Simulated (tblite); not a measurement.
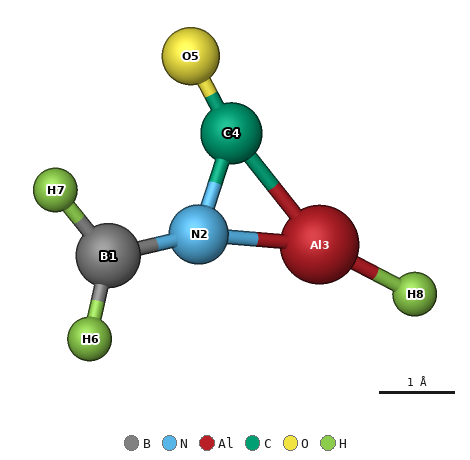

The structure as given in the input (ball-and-stick view, seen at a tilt; atoms are numbered from 1 in the order of the input). Sticks mark near contacts. Bond lengths as drawn: Al–C 1.96 Å, Al–H 1.56 Å, Al–N 1.84 Å, B–H 1.17 Å, B–N 1.42 Å, C–N 1.47 Å and C–O 1.19 Å.

# CH₃AlBNO: polarizability calculation

The run: polarizability calculation of CH₃AlBNO, SMILES B[N]1[AlH][C]1=O. Method and program: GFN2-xTB, R-SCC (tblite 0.8.0).

The geometry comes from this level: GFN2-xTB.

**What the program printed**
```
E = -12.93226864 Eh
polarizability tensor (bohr^3)
     46.7091      3.9145     -9.3104
      3.9124     75.8318    -18.9822
     -9.3106    -18.9818     35.7103
principal values [25.591 47.92  84.739]  isotropic 52.750
```

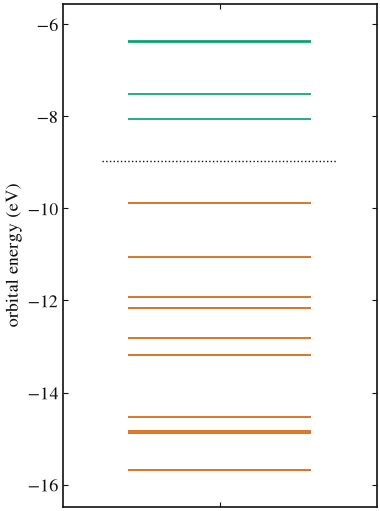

Orbital energies near the frontier; the dotted line parts filled from empty levels, and levels within 0.02 eV of each other stand side by side. Highest filled −9.89 eV, lowest empty −8.06 eV, 1.83 eV apart.

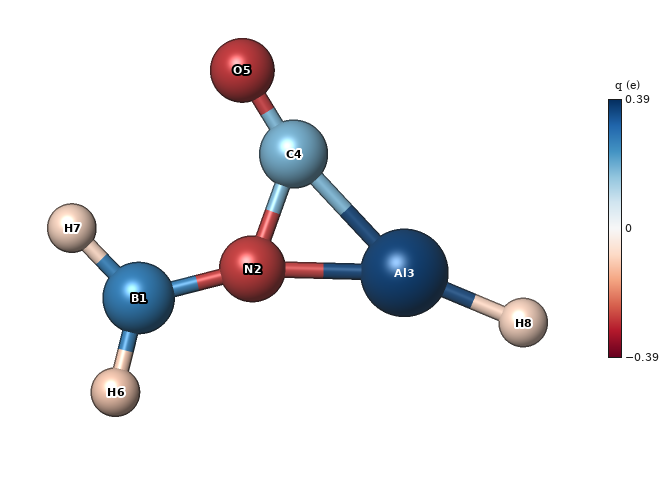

Mulliken charges, as the colour of each atom (ball-and-stick view, seen on its broad side; atoms are numbered from 1 in the order of the input). By element: B +0.27, N −0.27, Al +0.37, C +0.18, O −0.28 and H −0.10 to −0.08 e.

This output came from the following input.

**Input file (script.py)**
```python
import json
import numpy as np
from tblite.interface import Calculator
from tblite.library import ffi
from tblite.interface import symbols_to_numbers

symbols = list(map(str, np.loadtxt("geom.xyz", skiprows=2, usecols=0, dtype=str, ndmin=1)))
numbers = np.array(symbols_to_numbers(symbols))
positions = np.loadtxt("geom.xyz", skiprows=2, usecols=(1, 2, 3), ndmin=2) / 0.529177210903

def dipole(field):
    tb = Calculator("GFN2-xTB", numbers, positions, charge=0, uhf=0)
    tb.set("verbosity", 0)
    tb.set("accuracy", 0.01)
    tb.add("electric-field", ffi.new("double[3]", list(field)))
    return tb.singlepoint()

F = 0.001  # field step, atomic units
sp = dipole([0.0, 0.0, 0.0])
alpha = np.array([(dipole(F * v).get('dipole') - dipole(-F * v).get('dipole')) / (2 * F) for v in np.eye(3)])
print(f"E = {sp.get('energy'):.8f} Eh")
print("polarizability tensor (bohr^3)")
for row in alpha:
    print("".join(f"{v:12.4f}" for v in row))
w = np.linalg.eigvalsh((alpha + alpha.T) / 2)
print("principal values", np.round(w, 3), " isotropic %.3f" % w.mean())
out = {k: np.asarray(sp.get(k)).tolist() for k in ("energy", "gradient", "charges", "dipole", "orbital-energies", "orbital-occupations")}
out.update(symbols=symbols, positions=(positions * 0.529177210903).tolist(), alpha=alpha.tolist())
json.dump(out, open("results.json", "w"))
```

**File geom.xyz**
```
8

B     -0.872150     1.240740    -0.104540
N     -0.207280    -0.001530     0.073360
Al     0.211840    -1.736050     0.517500
C      1.176120    -0.266110    -0.354870
O      1.938150     0.465990    -0.891200
H     -1.975730     1.336450     0.272140
H     -0.306930     2.127360    -0.615480
H      0.035980    -3.166840     1.103090
```

Run as:
```bash
python script.py
```

**Summary**

```json
{"quantity": "outcome", "value": "converged"}
{"quantity": "total energy", "value": "−12.932269 hartree"}
{"quantity": "basis functions", "value": "28"}
{"quantity": "largest force", "value": "0.025 eV/Å"}
{"quantity": "HOMO", "value": "−9.89 eV"}
{"quantity": "LUMO", "value": "−8.06 eV"}
{"quantity": "dipole moment", "value": "3.36 D"}
{"quantity": "hardware", "value": "1 thread of Intel Xeon @ 2.50GHz (Skylake/Cascade Lake), 189 GiB of memory available, shared host"}
{"quantity": "peak memory", "value": "0.067 GiB"}
```

Timing: the tblite run behind this (8 atoms in its input) took 0.46 s on one thread of Intel Xeon at 2.5 GHz (Skylake/Cascade Lake). The machine was shared with other jobs.
